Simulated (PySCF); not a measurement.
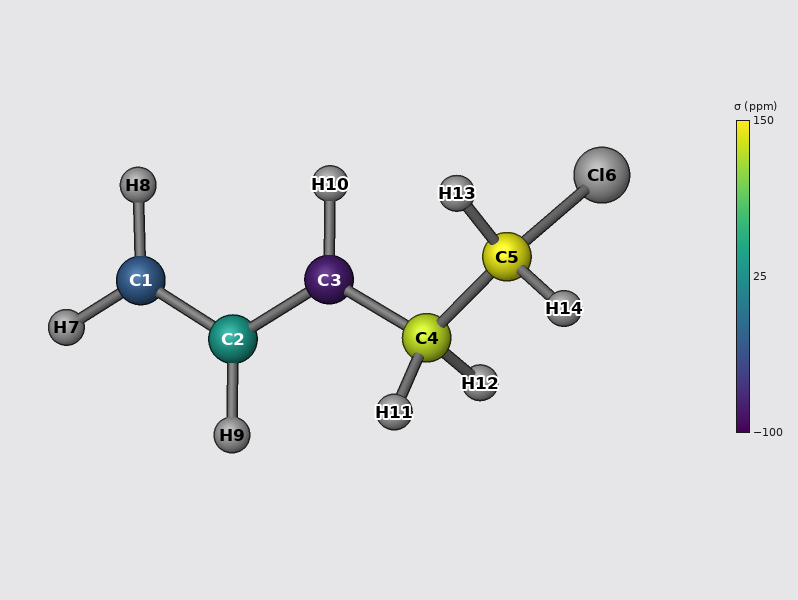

Atoms are coloured by their isotropic NMR shieldings (C only, the others grey). State: charge +1, singlet. Geometry: an image of a reaction path computed with GFN2-xTB, not a minimum. Properties computed with GIAO PBE0/pcSseg-1 NMR shielding, non-relativistic, gas phase (PySCF 2.14.0).

List the isotropic NMR shieldings of the C atoms.

```csv
atom,σ (ppm)
C1,−25.9
C2,34.3
C3,−79.9
C4,125.8
C5,140.1
```

The PBE0/pcSseg-1 NMR shielding run behind this (14 atoms in its input) took 42 s of wall time on one thread (processor not recorded).
